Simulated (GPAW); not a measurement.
# STM contrast on 1T-ZnBrI monolayer

What would a tunnelling microscope show on 1T-ZnBrI monolayer?

Calculated with GPAW 26.7.0; GPAW, PAW setups; layer in a repeated cell with vacuum, relaxation of atoms and in-plane cell, in the first sound run; inputs show where later runs differ.

## 1. The structure

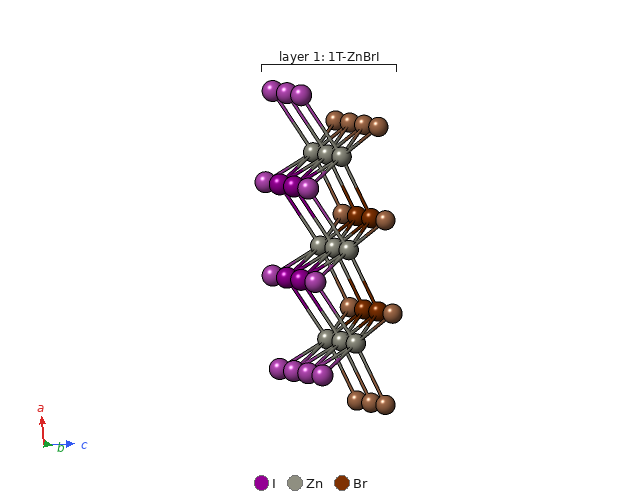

The starting structure, seen from the side, with the c axis across the page (iodine purple, zinc grey, bromine brown). 2×2×1 cells are drawn. Some periodic images of atoms are drawn too.

The cell holds 3 atoms: 1 I, 1 Zn and 1 Br. Its edges and angles: a = 3.707 Å, b = 3.707 Å, c = 20.459 Å, α = 90.0°, β = 90.0°, γ = 120.0°. Vacuum lies along c.

## 2. Relaxation

Forces are removed first; all later runs use this geometry.

Contents of run.py:

```python
import json
import numpy as np
from ase import Atoms
from ase.filters import FrechetCellFilter
from ase.optimize import BFGS
from gpaw import GPAW, PW

slab = Atoms(
    ['I', 'Zn', 'Br'],
    positions=[
        [1.85365, 1.07020, 9.00000],
        [0.00000, 0.00000, 10.42071],
        [-0.00000, 2.14041, 11.45912]],
    cell=[[3.7073, 0.0, 0.0], [-1.85365, 3.21061, 0.0], [0.0, 0.0, 20.4591]],
    pbc=[True, True, True])

slab.calc = GPAW(mode=PW(600), xc='PBE', kpts={'size': (9, 9, 1), 'gamma': True},
                 occupations={'name': 'fermi-dirac', 'width': 0.05}, nbands='160%',
                 convergence={'density': 1e-05}, maxiter=200,
                 symmetry={'tolerance': 1e-3}, txt='slab.txt')
result = {}
# The in-plane cell is free; stress needs a cell that repeats along all three vectors
path = []
opt = BFGS(FrechetCellFilter(slab, mask=[1, 1, 0, 0, 0, 1]), maxstep=0.2)
opt.attach(lambda: path.append((slab.get_potential_energy(), slab.positions.tolist(), slab.get_forces().tolist())))
result['relaxed'] = bool(opt.run(fmax=0.02, steps=45))
result['path'] = path
result['cell'] = slab.cell.tolist()
print('in-plane lattice', slab.cell.cellpar().round(4)[[0, 1, 5]])
energy = slab.get_potential_energy()
fermi = slab.calc.get_fermi_level()
v = slab.calc.get_electrostatic_potential().mean((0, 1)) - fermi
n = slab.calc.get_pseudo_density().mean((0, 1))
L = slab.cell[2, 2]
z = np.arange(len(v)) * L / len(v)
low, high = slab.positions[:, 2].min(), slab.positions[:, 2].max()
below, above = np.interp([low - 6.8, high + 6.8], z, v)
slopes = [np.interp(x, z, np.gradient(v, z)) for x in (low - 6.8, high + 6.8)]
eps = np.array([[slab.calc.get_eigenvalues(k, s) for k in range(len(slab.calc.get_ibz_k_points()))]
                for s in range(slab.calc.get_number_of_spins())]) - fermi
top, bottom = eps[eps < 0].max(), eps[eps > 0].min()
dipole = slab.get_dipole_moment()[2]
print(f'energy {energy:.4f} eV, Fermi level {fermi:.4f} eV, dipole {dipole:.5f} e A')
print(f'potential 6.8 A off the faces, from the Fermi level: lower {below:.4f} eV, upper {above:.4f} eV')
print(f'slope of the potential there: lower {slopes[0]:.5f}, upper {slopes[1]:.5f} eV/A')
print(f'nearest levels on the mesh: {top:.4f} and {bottom:.4f} eV')
print('magnetic moment', round(slab.get_magnetic_moment(), 3))
result.update(energy=energy, fermi=fermi, dipole=dipole, below=below, above=above, slopes=slopes, edges=[top, bottom],
              z=z.tolist(), v=v.tolist(), n=n.tolist(), positions=slab.positions.tolist(),
              forces=slab.get_forces(apply_constraint=False).tolist(), moments=slab.get_magnetic_moments().tolist())
json.dump(result, open('result.json', 'w'))
```

The run is started by

```sh
$ OMP_NUM_THREADS=1 OPENBLAS_NUM_THREADS=1 python run.py
```

Log:

```text
Step          Energy          fmax
BFGS:    0       -4.419141        4.482639
BFGS:    1       -5.180664        3.203664
BFGS:    2       -6.057098        1.060686
BFGS:    3       -6.165761        0.426517
BFGS:    4       -6.180055        0.170247
BFGS:    5       -6.181302        0.110466
BFGS:    6       -6.182632        0.122956
BFGS:    7       -6.184458        0.107517
BFGS:    8       -6.185617        0.070250
BFGS:    9       -6.186098        0.078827
BFGS:   10       -6.186337        0.065297
BFGS:   11       -6.186598        0.055096
BFGS:   12       -6.186831        0.028873
BFGS:   13       -6.186921        0.009211
in-plane lattice [  3.9646   3.9646 120.    ]
energy -6.1869 eV, Fermi level -2.1472 eV, dipole -0.03739 e A
potential 6.8 A off the faces, from the Fermi level: lower 4.8885 eV, upper 4.9802 eV
slope of the potential there: lower -0.02441, upper -0.02437 eV/A
nearest levels on the mesh: -1.2070 and 1.0572 eV
magnetic moment 0.0
```

Wall time 8.7 min (1 thread of Arm Neoverse V2, shared host); peak memory 0.45 GiB.

This step gave:

- dipole along the normal: -0.03739 e·Å
- levels nearest the Fermi level on the mesh: -1.207, 1.057 eV from the Fermi level

Electrostatic potential energy of an electron (without an applied field's), less the Fermi level, planar mean against z:

| z (Å) | electrostatic potential energy of an electron (without an applied field's), less the Fermi level, planar mean (eV) |
| --- | --- |
| 0 | 4.94 |
| 2 | 4.89 |
| 4 | 4.84 |
| 6 | 4.77 |
| 8 | -1.96 |
| 10 | -4.11 |
| 12 | -9.14 |
| 14 | 5.05 |
| 16 | 5.04 |
| 18 | 4.99 |
| 20 | 4.95 |

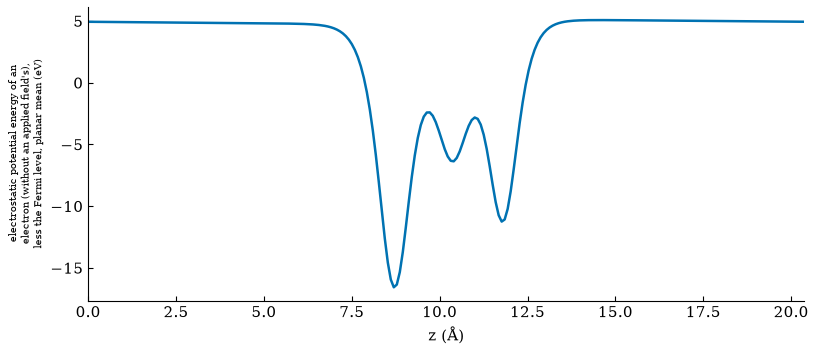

Electrostatic potential energy of an electron (without an applied field's), less the Fermi level, planar mean, plotted against z.

Pseudo valence density, planar mean against z:

| z (Å) | pseudo valence density, planar mean (e/Å³) |
| --- | --- |
| 4 | 2.4e-6 |
| 6 | 9.4e-4 |
| 8 | 0.234 |
| 10 | 0.558 |
| 12 | 0.291 |
| 14 | 0.00227 |
| 16 | 4.6e-6 |

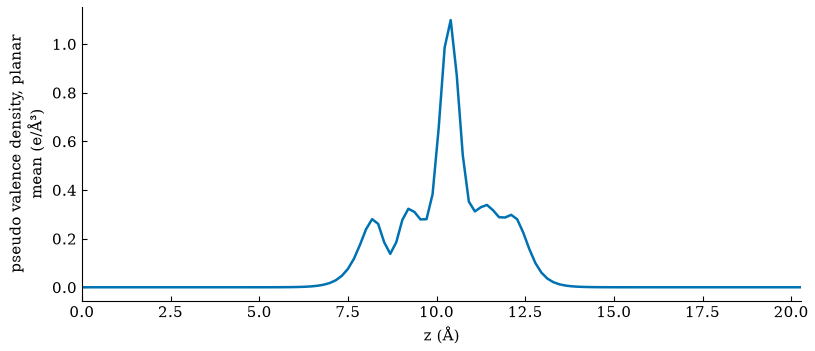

Pseudo valence density, planar mean, plotted against z.

The relaxation lowered the energy of the cell by 1.77 eV (energies extrapolated to zero smearing; the optimiser's log prints free energies). The largest force left on a free atom is 0.0092 eV/Å.

## 3. The slab's potential

With the geometry fixed, the planar mean of the potential gives the vacuum level on each side.

This step: GPAW, PAW setups; slab in vacuum (GPAW 26.7.0).

The cell differs from the one that the last finished run ended in (c 20.459 → 21.095 Å).

Contents of run.py:

```python
import json
import numpy as np
from ase import Atoms
from ase.dft.stm import STM
from gpaw import GPAW, PW

slab = Atoms(
    ['I', 'Zn', 'Br'],
    positions=[
        [1.98229, 1.14447, 9.00000],
        [-0.00000, -0.00000, 10.65770],
        [-0.00000, 2.28896, 12.09522]],
    cell=[[3.96459, -0.0, 0.0], [-1.98229, 3.43343, 0.0], [0.0, 0.0, 21.0952]],
    pbc=[True, True, False])

slab.calc = GPAW(mode=PW(400), xc='PBE', kpts={'size': (9, 9, 1), 'gamma': True},
                 occupations={'name': 'fermi-dirac', 'width': 0.05}, nbands='160%',
                 convergence={'density': 1e-05}, maxiter=200,
                 poissonsolver={'dipolelayer': 'xy'},
                 symmetry={'tolerance': 1e-3}, txt='slab.txt')
result = {}
energy = slab.get_potential_energy()
fermi = slab.calc.get_fermi_level()
v = slab.calc.get_electrostatic_potential().mean((0, 1)) - fermi
n = slab.calc.get_pseudo_density().mean((0, 1))
L = slab.cell[2, 2]
z = np.arange(len(v)) * L / len(v)
low, high = slab.positions[:, 2].min(), slab.positions[:, 2].max()
below, above = np.interp([low - 6.8, high + 6.8], z, v)
slopes = [np.interp(x, z, np.gradient(v, z)) for x in (low - 6.8, high + 6.8)]
eps = np.array([[slab.calc.get_eigenvalues(k, s) for k in range(len(slab.calc.get_ibz_k_points()))]
                for s in range(slab.calc.get_number_of_spins())]) - fermi
top, bottom = eps[eps < 0].max(), eps[eps > 0].min()
dipole = slab.get_dipole_moment()[2]
print(f'energy {energy:.4f} eV, Fermi level {fermi:.4f} eV, dipole {dipole:.5f} e A')
print(f'potential 6.8 A off the faces, from the Fermi level: lower {below:.4f} eV, upper {above:.4f} eV')
print(f'slope of the potential there: lower {slopes[0]:.5f}, upper {slopes[1]:.5f} eV/A')
print(f'nearest levels on the mesh: {top:.4f} and {bottom:.4f} eV')
print('magnetic moment', round(slab.get_magnetic_moment(), 3))
result.update(energy=energy, fermi=fermi, dipole=dipole, below=below, above=above, slopes=slopes, edges=[top, bottom],
              z=z.tolist(), v=v.tolist(), n=n.tolist(), positions=slab.positions.tolist(),
              forces=slab.get_forces(apply_constraint=False).tolist(), moments=slab.get_magnetic_moments().tolist())

# Images need the states of the whole zone, up to time reversal
slab.calc = slab.calc.fixed_density(symmetry={'point_group': False}, txt='states.txt', nbands='280%',
                                    convergence={'bands': 'CBM+2.3'})
stm = STM(slab)
result['stm'] = []
for bias in [-1.5, 2.0]:
    height = high + 4.0
    current = stm.get_averaged_current(bias, height)
    x, y, h = stm.scan(bias, current)
    i, f = divmod(height / L * stm.ldos.shape[2], 1)
    I = abs((1 - f) * stm.ldos[:, :, int(i)] + f * stm.ldos[:, :, int(i) + 1])
    print(f'bias {bias} V: mean current at 4.0 A {current:.4e}, corrugation {np.ptp(h):.4f} A')
    result['stm'].append(dict(bias=bias, current=current, h=(h - high).tolist(), I=I.tolist()))
json.dump(result, open('result.json', 'w'))
```

Log:

```text
energy -6.1400 eV, Fermi level -2.2402 eV, dipole -0.02829 e A
potential 6.8 A off the faces, from the Fermi level: lower 4.7550 eV, upper 5.1337 eV
slope of the potential there: lower -0.00004, upper 0.00004 eV/A
nearest levels on the mesh: -1.2046 and 1.0594 eV
magnetic moment 0.0
bias -1.5 V: mean current at 4.0 A 5.3203e-10, corrugation 16.2865 A
bias 2.0 V: mean current at 4.0 A 7.4676e-06, corrugation 0.0674 A
```

Elapsed: 87 s, on 1 thread; peak memory 0.43 GiB.

This step gave:

- dipole along the normal: -0.02829 e·Å
- levels nearest the Fermi level on the mesh: -1.205, 1.059 eV from the Fermi level
- upper work function: 5.134 eV
- lower work function: 4.755 eV
- corrugation 2: 0.06739 Å
- upper ionisation energy: 6.338 eV

Table of electrostatic potential energy of an electron (without an applied field's), less the Fermi level, planar mean by z:

| z (Å) | electrostatic potential energy of an electron (without an applied field's), less the Fermi level, planar mean (eV) |
| --- | --- |
| 0 | 4.94 |
| 2 | 4.76 |
| 4 | 4.75 |
| 6 | 4.75 |
| 8 | 1.73 |
| 10 | -2.41 |
| 12 | -10.9 |
| 14 | 5.03 |
| 16 | 5.13 |
| 18 | 5.13 |
| 20 | 5.13 |

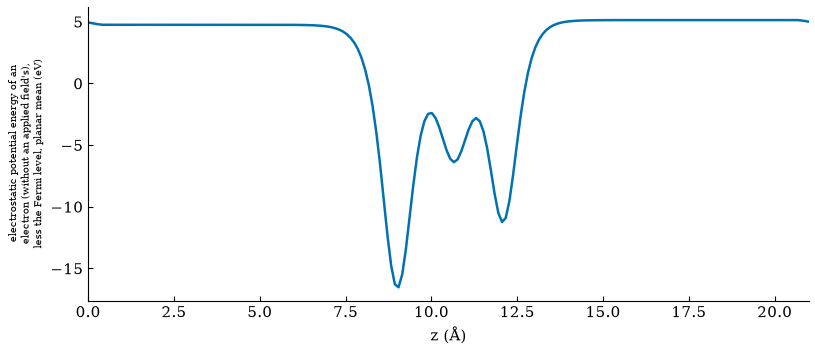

Electrostatic potential energy of an electron (without an applied field's), less the Fermi level, planar mean, plotted against z.

The pseudo valence density, planar mean by z:

| z (Å) | pseudo valence density, planar mean (e/Å³) |
| --- | --- |
| 5 | 2.0e-5 |
| 6 | 4.0e-4 |
| 7 | 0.00803 |
| 8 | 0.130 |
| 9 | 0.150 |
| 10 | 0.298 |
| 11 | 0.610 |
| 12 | 0.297 |
| 13 | 0.127 |
| 14 | 0.00562 |
| 15 | 2.6e-4 |
| 16 | 1.2e-5 |

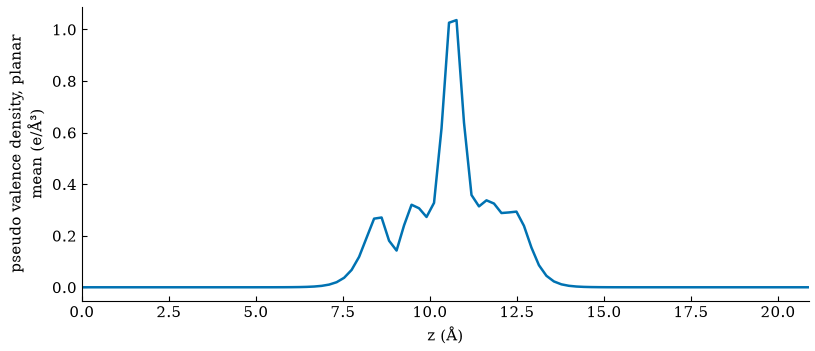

Pseudo valence density, planar mean against z.

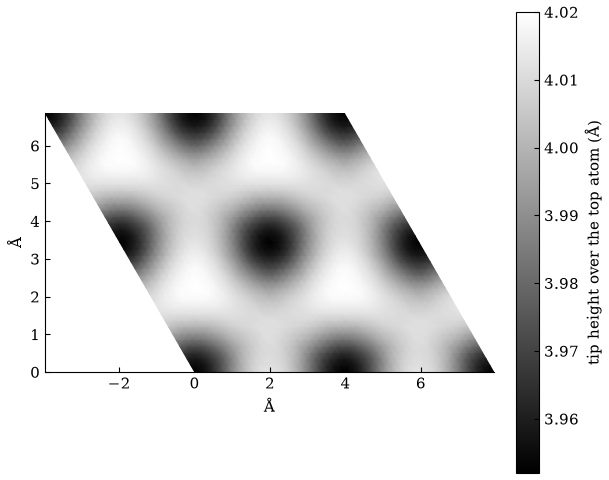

Tip height over the top atom over a1 and a2. Sample bias 2 V, constant current at the mean current 4.0 Å over the top atom. The cell is repeated, with its origin at the lower left corner.

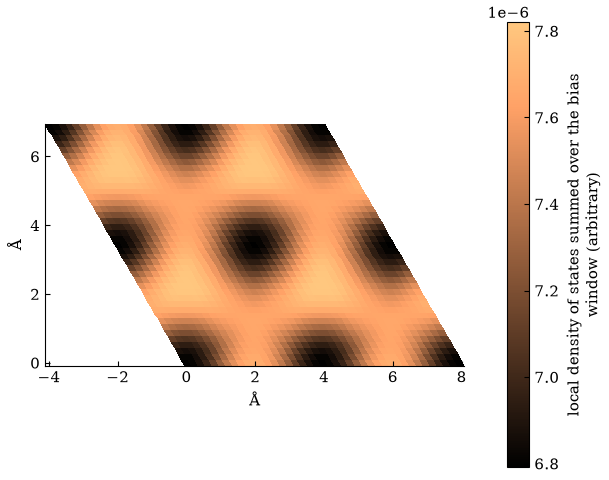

Local density of states summed over the bias window over a1 and a2. Sample bias 2 V, constant height 4.0 Å over the top atom. The cell is repeated, with its origin at the lower left corner.

The layer is gapped, so the Fermi level lies somewhere inside the gap, set by smearing and numerics, and these work functions are no property of the material; the band edges below the vacuum level are. The potential is flat to 4.5e-5 eV/Å where it is read, so the vacuum is wide enough. At -1.5 V the search found no usable constant-current contour near the set height, so the printed corrugation is no image; it is left out.

## 4. A changed run

One more run, with changed settings.

Edit run.py of step 3 so:

```diff
@@ -3,4 +3,3 @@
 from ase import Atoms
-from ase.dft.stm import STM
-from gpaw import GPAW, PW
+from gpaw import GPAW
 
@@ -15,5 +14,5 @@
 
-slab.calc = GPAW(mode=PW(400), xc='PBE', kpts={'size': (9, 9, 1), 'gamma': True},
+slab.calc = GPAW(mode='fd', h=0.4, xc='PBE', kpts={'size': (9, 9, 1), 'gamma': True},
                  occupations={'name': 'fermi-dirac', 'width': 0.05}, nbands='160%',
-                 convergence={'density': 1e-05}, maxiter=200,
+                 convergence={'density': 1e-05}, maxiter=50,
                  poissonsolver={'dipolelayer': 'xy'},
@@ -42,16 +41,2 @@
               forces=slab.get_forces(apply_constraint=False).tolist(), moments=slab.get_magnetic_moments().tolist())
-
-# Images need the states of the whole zone, up to time reversal
-slab.calc = slab.calc.fixed_density(symmetry={'point_group': False}, txt='states.txt', nbands='280%',
-                                    convergence={'bands': 'CBM+2.3'})
-stm = STM(slab)
-result['stm'] = []
-for bias in [-1.5, 2.0]:
-    height = high + 4.0
-    current = stm.get_averaged_current(bias, height)
-    x, y, h = stm.scan(bias, current)
-    i, f = divmod(height / L * stm.ldos.shape[2], 1)
-    I = abs((1 - f) * stm.ldos[:, :, int(i)] + f * stm.ldos[:, :, int(i) + 1])
-    print(f'bias {bias} V: mean current at 4.0 A {current:.4e}, corrugation {np.ptp(h):.4f} A')
-    result['stm'].append(dict(bias=bias, current=current, h=(h - high).tolist(), I=I.tolist()))
 json.dump(result, open('result.json', 'w'))
```

Log:

```text
energy -4.7648 eV, Fermi level -4.9678 eV, dipole -0.02617 e A
potential 6.8 A off the faces, from the Fermi level: lower 4.7932 eV, upper 5.1425 eV
slope of the potential there: lower 0.00000, upper 0.00000 eV/A
nearest levels on the mesh: -1.2492 and 1.0589 eV
magnetic moment 0.0
```

Wall time 8.6 s (1 thread); peak memory 0.14 GiB.

The run finished. A setting was moved off its sound value on purpose, so it serves as a test and not as the result.

The fault put into the input: a grid far too coarse (mode = "fd" and h = 0.4).

The two runs compared:

| quantity | this run | sound run | difference |
| --- | --- | --- | --- |
| dipole along the normal (e·Å) | -0.026165 | -0.028288 | 0.00212 |
| upper work function (eV) | 5.1425 | 5.1337 | 0.00871 |
| lower work function (eV) | 4.7932 | 4.7550 | 0.0382 |
| upper ionisation energy (eV) | 6.3916 | 6.3383 | 0.0533 |

The two runs differ clearly in the dipole along the normal: -0.0262 e·Å against -0.0283 e·Å.

## 5. Summary of results

```json
{
  "work function, upper and lower face (Fermi level placed in the gap by the smearing)": "5.134 and 4.755 eV",
  "ionisation energy from the upper face (highest filled level on the mesh)": "6.34 eV",
  "electron affinity from the upper face (lowest empty Kohn-Sham level on the mesh)": "4.07 eV",
  "dipole along the normal": "-0.0283 e Å",
  "corrugation at 2 V": "0.0674 Å"
}
```

**Reading.** At 2 V the tip height varies by 0.067 Å over the cell. Negative sample bias images filled states, positive bias empty ones. The two faces differ by 0.38 eV, the step that the slab's dipole makes (e p/(ε0 A) gives 0.38 eV), so the dipole layer is needed. The levels nearest the Fermi level on the mesh lie 2.26 eV apart, so the slab is gapped there: the smearing puts the Fermi level inside the gap, and from either face the ionisation energy is the work function plus 1.2 eV. Both are Kohn-Sham levels on the mesh, and semilocal gaps are too small, so the affinity tends to come out too large and the ionisation energy too small. The images are of Tersoff-Hamann type: an s-wave tip, no tip-sample forces, heights closer than in a microscope. The starting lattice was a guess from atomic radii; the relaxation moved it by 7 %. With elements this heavy, spin-orbit coupling can move band edges by tenths of an eV. The relaxation of atoms and cell ran in a fully periodic cell without the dipole layer, so the atoms of this polar layer felt a small spurious field. Biases count from a Fermi level whose place in the gap is arbitrary, so only their reach past the band edges has a meaning. The layer's cell and atoms come from the relaxation; spin-orbit coupling and temperature are left out.

[Logs are printed without paths, hosts, clocks, repeated set-up lines and the standing remarks that a program may print on its own settings, such as how far it seeks lower states.]

[Hosts, paths, dates, database ids (printed as entryN), source tags and the programs' standing remarks are cut or masked in the printed files.]
